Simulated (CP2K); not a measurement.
# GaSiH7O (SMILES [SiH3][OH+][GaH3-]) at revPBE-D3(BJ)/TZV2P-MOLOPT-PBE-GTH (core potential)

Aim: the energy change on altering one bond length of GaSiH7O at revPBE-D3(BJ)/TZV2P-MOLOPT-PBE-GTH (core potential), from 2 runs. 

The results are computed with CP2K 2026.2.

### 1 The structure to begin with

The species is GaSiH7O (10 atoms), meant as a singlet with charge 0. SMILES: `[SiH3][OH+][GaH3-]`. Geometry: relaxed at PBE0-D4/def2-TZVP.

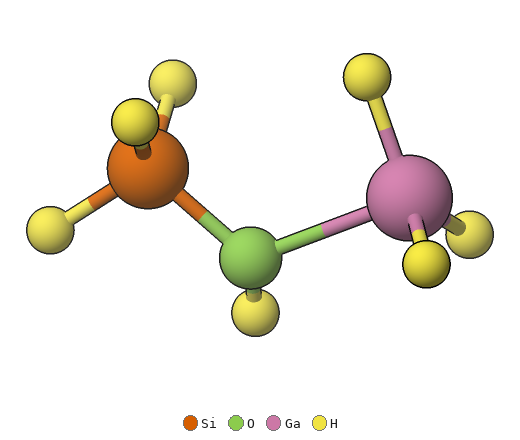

Viewed from a chosen angle; silicon orange, oxygen green, gallium pink, hydrogen yellow.

### 2 The energy at revPBE-D3(BJ)/TZV2P-MOLOPT-PBE-GTH (core potential)

File molecule.xyz:

```xyz
10

Si    -0.484700     0.680100    -1.289300
O     -0.772200    -0.233700     0.097500
Ga     0.882100    -0.551000     1.475200
H     -1.767100     0.740000    -2.035000
H      0.556000     0.040700    -2.124900
H     -0.069600     2.013200    -0.814500
H     -1.323900    -1.014800     0.010100
H      0.306600     0.146600     2.760300
H      1.885600     0.253500     0.552600
H      0.870300    -2.125600     1.370900
```

File qs.inp:

```
&GLOBAL
  PROJECT qs
  RUN_TYPE ENERGY
  PRINT_LEVEL MEDIUM
&END GLOBAL
&FORCE_EVAL
  METHOD QS
  &DFT
    BASIS_SET_FILE_NAME BASIS_MOLOPT_UZH
    POTENTIAL_FILE_NAME POTENTIAL_UZH
    &QS
      METHOD GPW
      EPS_DEFAULT 1.0E-10
    &END QS
    &MGRID
      CUTOFF 400
      REL_CUTOFF 50
      NGRIDS 4
    &END MGRID
    &POISSON
      PERIODIC NONE
      POISSON_SOLVER MULTIPOLE
    &END POISSON
    &SCF
      SCF_GUESS ATOMIC
      EPS_SCF 1.0E-06
      MAX_SCF 50
      &OT
        MINIMIZER DIIS
        PRECONDITIONER FULL_ALL
      &END OT
      &OUTER_SCF
        EPS_SCF 1.0E-06
        MAX_SCF 5
      &END OUTER_SCF
    &END SCF
    &XC
      &XC_FUNCTIONAL
        &PBE
          PARAMETRIZATION REVPBE
        &END PBE
      &END XC_FUNCTIONAL
      &VDW_POTENTIAL
        POTENTIAL_TYPE PAIR_POTENTIAL
        &PAIR_POTENTIAL
          TYPE DFTD3(BJ)
          PARAMETER_FILE_NAME dftd3.dat
          REFERENCE_FUNCTIONAL revPBE
          R_CUTOFF 15
        &END PAIR_POTENTIAL
      &END VDW_POTENTIAL
    &END XC
    &PRINT
      &MOMENTS
        PERIODIC F
        REFERENCE COM
        MAX_MOMENT 1
      &END MOMENTS
      &MO_CUBES
        NLUMO 1
        NHOMO -1
        WRITE_CUBE F
      &END MO_CUBES
      &HIRSHFELD OFF
      &END HIRSHFELD
    &END PRINT
  &END DFT
  &SUBSYS
    &CELL
      ABC 10.7 11.1 11.9
      PERIODIC NONE
    &END CELL
    &TOPOLOGY
      COORD_FILE_NAME molecule.xyz
      COORD_FILE_FORMAT XYZ
      &CENTER_COORDINATES
      &END CENTER_COORDINATES
    &END TOPOLOGY
    &KIND Si
      BASIS_SET TZV2P-MOLOPT-PBE-GTH-q4
      POTENTIAL GTH-PBE-q4
    &END KIND
    &KIND O
      BASIS_SET TZV2P-MOLOPT-PBE-GTH-q6
      POTENTIAL GTH-PBE-q6
    &END KIND
    &KIND Ga
      BASIS_SET TZV2P-MOLOPT-PBE-GTH-q13
      POTENTIAL GTH-PBE-q13
    &END KIND
    &KIND H
      BASIS_SET TZV2P-MOLOPT-PBE-GTH-q1
      POTENTIAL GTH-PBE-q1
    &END KIND
  &END SUBSYS
&END FORCE_EVAL
```

Launch:

```sh
OMP_NUM_THREADS=1 cp2k.psmp -i qs.inp -o qs.out
```

The log of the run:

```text
CP2K| version string:                                       CP2K version 2026.2
[...]
 GLOBAL| Method name                                                        CP2K
[...]
 GLOBAL| Run type                                                         ENERGY
[...]
 DFT| Spin restricted Kohn-Sham (RKS) calculation                            RKS
 DFT| Multiplicity                                                             1
[...]
 DFT| Charge                                                                   0
[...]
 FUNCTIONAL| PBE:
[...]
 QS| Method:                                                                 GPW
[...]
 QS| Density cutoff [a.u.]:                                                200.0
[...]
 QS| Relative density cutoff [a.u.]:                                        25.0
[...]
                             - Atoms:                                         10
[...]
                             - Spherical basis functions:                    197
[...]
 Number of electrons:                                                         30
[...]
     1 OT DIIS     0.15E+00    2.0     0.17568678       -94.9925902709 -9.50E+01
[...]
    27 OT DIIS     0.15E+00    1.8     0.00000097       -98.7576639592 -8.59E-10
  *** SCF run converged in    27 steps ***
[...]
  Overlap energy of the core charge distribution:               0.00000030192631
  Self energy of the core charge distribution:               -158.93806775198496
  Core Hamiltonian energy:                                     46.85074759869465
  Hartree energy:                                              30.80524645979071
  Exchange-correlation energy:                                -17.45993778596942
  Dispersion energy:                                           -0.01565278165494
  Total energy:                                               -98.75766395919763
[...]
                     Mulliken Population Analysis
 #  Atom  Element  Kind  Atomic population                           Net charge
       1     Si       1          3.470469                              0.529531
       2     O        2          6.414022                             -0.414022
       3     Ga       3         12.778364                              0.221636
       4     H        4          1.089604                             -0.089604
       5     H        4          1.069862                             -0.069862
       6     H        4          1.059952                             -0.059952
       7     H        4          0.859921                              0.140079
       8     H        4          1.068436                             -0.068436
       9     H        4          1.109707                             -0.109707
      10     H        4          1.079663                             -0.079663
 # Total charge                             30.000000                 -0.000000
[...]
  Dipole moment [Debye]
    X= -0.2314446E+01 Y= -0.4170226E-02 Z= -0.2569788E+01  Total=      3.4583937
[...]
 HOMO - LUMO gap [eV] :    4.761139
 ENERGY| Total FORCE_EVAL ( QS ) energy [hartree]            -98.757663959197629
[...]
```

Wall time 54 s (1 thread of Intel Xeon 6975P-C (Granite Rapids), shared host); peak memory 1.1 GiB.

### 3 The distorted shape, same level

File run.inp:

```
&GLOBAL
  PROJECT run
  RUN_TYPE ENERGY
  PRINT_LEVEL MEDIUM
&END GLOBAL
&FORCE_EVAL
  METHOD QUICKSTEP
  &DFT
    BASIS_SET_FILE_NAME BASIS_MOLOPT_UZH
    POTENTIAL_FILE_NAME POTENTIAL_UZH
    CHARGE 0
    MULTIPLICITY 1
    &QS
      METHOD GPW
      EPS_DEFAULT 1.0E-10
    &END QS
    &MGRID
      CUTOFF 400
      REL_CUTOFF 50
      NGRIDS 4
    &END MGRID
    &POISSON
      PERIODIC NONE
      POISSON_SOLVER MULTIPOLE
    &END POISSON
    &SCF
      SCF_GUESS ATOMIC
      EPS_SCF 1.0E-06
      MAX_SCF 40
      &OT ON
        MINIMIZER DIIS
        PRECONDITIONER FULL_ALL
      &END OT
      &OUTER_SCF
        EPS_SCF 1.0E-06
        MAX_SCF 10
      &END OUTER_SCF
    &END SCF
    &XC
      &XC_FUNCTIONAL
        &PBE
          PARAMETRIZATION REVPBE
        &END PBE
      &END XC_FUNCTIONAL
      &VDW_POTENTIAL
        POTENTIAL_TYPE PAIR_POTENTIAL
        &PAIR_POTENTIAL
          TYPE DFTD3(BJ)
          PARAMETER_FILE_NAME dftd3.dat
          REFERENCE_FUNCTIONAL revPBE
          R_CUTOFF 15
        &END PAIR_POTENTIAL
      &END VDW_POTENTIAL
    &END XC
    &PRINT
      &MOMENTS
        PERIODIC F
        REFERENCE COM
        MAX_MOMENT 1
      &END MOMENTS
      &MO_CUBES
        NLUMO 5
        NHOMO -1
        WRITE_CUBE F
      &END MO_CUBES
      &HIRSHFELD OFF
      &END HIRSHFELD
    &END PRINT
  &END DFT
  &SUBSYS
    &CELL
      ABC [angstrom] 10.7 12.2 11.9
      PERIODIC NONE
    &END CELL
    &COORD
      Si    -0.816792    -0.386419    -1.669154
      O     -1.104292    -1.300219    -0.282354
      Ga     0.550008    -1.617519     1.095346
      H     -2.099192    -0.326519    -2.414854
      H      0.223908    -1.025819    -2.504754
      H     -0.069600     2.013200    -0.814500
      H     -1.655992    -2.081319    -0.369754
      H     -0.025492    -0.919919     2.380446
      H      1.553508    -0.813019     0.172746
      H      0.538208    -3.192119     0.991046
    &END COORD
    &TOPOLOGY
      &CENTER_COORDINATES
      &END CENTER_COORDINATES
    &END TOPOLOGY
    &KIND Si
      BASIS_SET TZV2P-MOLOPT-PBE-GTH-q4
      POTENTIAL GTH-PBE-q4
    &END KIND
    &KIND O
      BASIS_SET TZV2P-MOLOPT-PBE-GTH-q6
      POTENTIAL GTH-PBE-q6
    &END KIND
    &KIND Ga
      BASIS_SET TZV2P-MOLOPT-PBE-GTH-q13
      POTENTIAL GTH-PBE-q13
    &END KIND
    &KIND H
      BASIS_SET TZV2P-MOLOPT-PBE-GTH-q1
      POTENTIAL GTH-PBE-q1
    &END KIND
  &END SUBSYS
&END FORCE_EVAL
```

Launch:

```sh
OMP_NUM_THREADS=1 cp2k.psmp -i run.inp > run.out 2>&1
```

The log of the run:

```text
CP2K| version string:                                       CP2K version 2026.2
[...]
 GLOBAL| Method name                                                        CP2K
[...]
 GLOBAL| Run type                                                         ENERGY
[...]
 DFT| Spin restricted Kohn-Sham (RKS) calculation                            RKS
 DFT| Multiplicity                                                             1
[...]
 DFT| Charge                                                                   0
[...]
 FUNCTIONAL| PBE:
[...]
 QS| Method:                                                                 GPW
[...]
 QS| Density cutoff [a.u.]:                                                200.0
[...]
 QS| Relative density cutoff [a.u.]:                                        25.0
[...]
                             - Atoms:                                         10
[...]
                             - Spherical basis functions:                    197
[...]
 Number of electrons:                                                         30
[...]
     1 OT DIIS     0.15E+00    2.0     0.16244174       -94.9152322334 -9.49E+01
[...]
     2 OT DIIS     0.15E+00    1.9     0.00000075       -98.6420668356 -1.04E-09
  *** SCF run converged in     2 steps ***
[...]
  Overlap energy of the core charge distribution:               0.00000029009115
  Self energy of the core charge distribution:               -158.93806775198496
  Core Hamiltonian energy:                                     46.58877779959566
  Hartree energy:                                              31.03817604144055
  Exchange-correlation energy:                                -17.31428008352555
  Dispersion energy:                                           -0.01667313119026
  Total energy:                                               -98.64206683557340
[...]
                     Mulliken Population Analysis
 #  Atom  Element  Kind  Atomic population                           Net charge
       1     Si       1          3.522704                              0.477296
       2     O        2          6.385093                             -0.385093
       3     Ga       3         12.777255                              0.222745
       4     H        4          1.065420                             -0.065420
       5     H        4          1.041242                             -0.041242
       6     H        4          1.099823                             -0.099823
       7     H        4          0.855291                              0.144709
       8     H        4          1.066149                             -0.066149
       9     H        4          1.104719                             -0.104719
      10     H        4          1.082304                             -0.082304
 # Total charge                             30.000000                 -0.000000
[...]
  Dipole moment [Debye]
    X= -0.2581273E+01 Y= -0.1236367E+01 Z= -0.2832150E+01  Total=      4.0264926
[...]
 HOMO - LUMO gap [eV] :    2.634073
 ENERGY| Total FORCE_EVAL ( QS ) energy [hartree]            -98.642066835573402
[...]
```

It took 90 s on 1 thread of Intel Xeon 6975P-C (Granite Rapids), shared host; peak memory 1.2 GiB.

### 4 Results

Level: revPBE-D3(BJ)/TZV2P-MOLOPT-PBE-GTH (core potential).

```
                                                          quantity          value
                                         first shape: total energy   -98.75766 Eh
                                        first shape: dipole moment         3.46 D
                                          first shape: HOMO energy       -6.51 eV
                                          first shape: LUMO energy       -1.75 eV
                                        first shape: HOMO–LUMO gap        4.76 eV
                                    first shape: dispersion energy  -41.10 kJ/mol
                                     distorted shape: total energy   -98.64207 Eh
                                    distorted shape: dipole moment         4.03 D
                                      distorted shape: HOMO energy       -6.48 eV
                                      distorted shape: LUMO energy       -3.84 eV
                                    distorted shape: HOMO–LUMO gap        2.63 eV
                                distorted shape: dispersion energy  -43.78 kJ/mol
energy change with the Si1–H6 bond stretched from 1.475 to 2.655 Å       3.146 eV
```

In words: With the Si1–H6 bond stretched from 1.475 to 2.655 Å the energy rises by 3.15 eV (304 kJ/mol). The first shape isn't relaxed at this level, so the change isn't measured from a minimum. A restricted reference can't describe the breaking bond well at this length.
